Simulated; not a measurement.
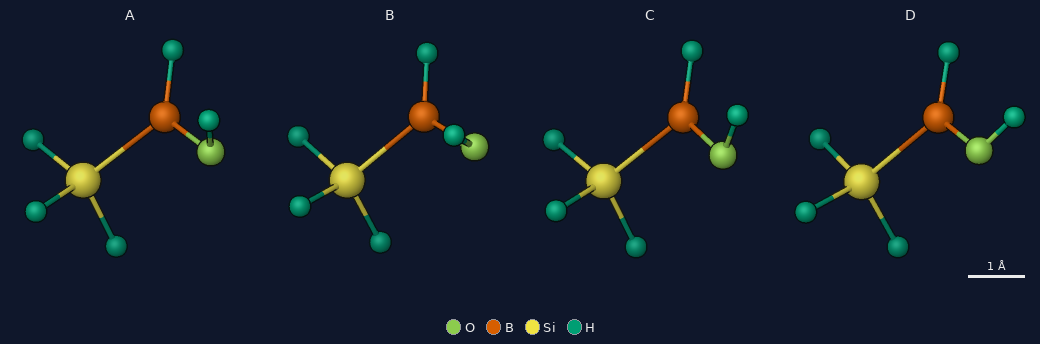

4 geometries from one relaxation of BSiH₅O, in shuffled order. The picture is a ball-and-stick view, seen from a free direction.

The run was meant to prepare an end point of a later path (torsion) calculation, from a guessed geometry; whether the relaxed structure still is that end point isn't judged here.

Method: RKS PBE0-D4/cc-pVDZ. (no spin polarisation; force threshold 0.015 eV/Å; at most 40 steps)

Put them in the order of the run, from the start to the converged end.

B, A, C, D. They are steps 0, 2, 3, 9, at +96.4 kJ/mol, +56.5 kJ/mol, +35.7 kJ/mol relative to the last. After 9 geometry steps the energy has fallen by 96.4 kJ/mol. Largest force component: 2 eV/Å at the start, 0.0074 eV/Å at the end. The atom that moves furthest after the best rigid fit is an H atom (0.83 Å). Largest moves by element: H 0.83 Å, O 0.37 Å, B 0.21 Å, Si 0.14 Å. Among the contacts that change: B–Si 1.918 → 2.037 Å, H–Si 1.436 → 1.503 Å, B–O 1.405 → 1.354 Å, H–Si 1.475 → 1.504 Å. Among the angles between lasting bonds that change: B–O–H 104.4° → 112.7°, H–Si–H 111.5° → 107.3°, B–Si–H 109.4° → 112.0°. Among other motions, groups turn about B–O by about 85°.

The PBE0-D4/cc-pVDZ relaxation behind this (8 atoms in its input) took 21 s on one thread of Intel Xeon Platinum 8375C (Ice Lake), with a peak memory of 0.15 GiB. The command was `dft run input.yaml --threads 1 --pin off --max-ram 2048MiB --backend cpu --events-out ev --progress --plain --runs-dir out`. The host was shared, so the time is rough. The program was a development build.
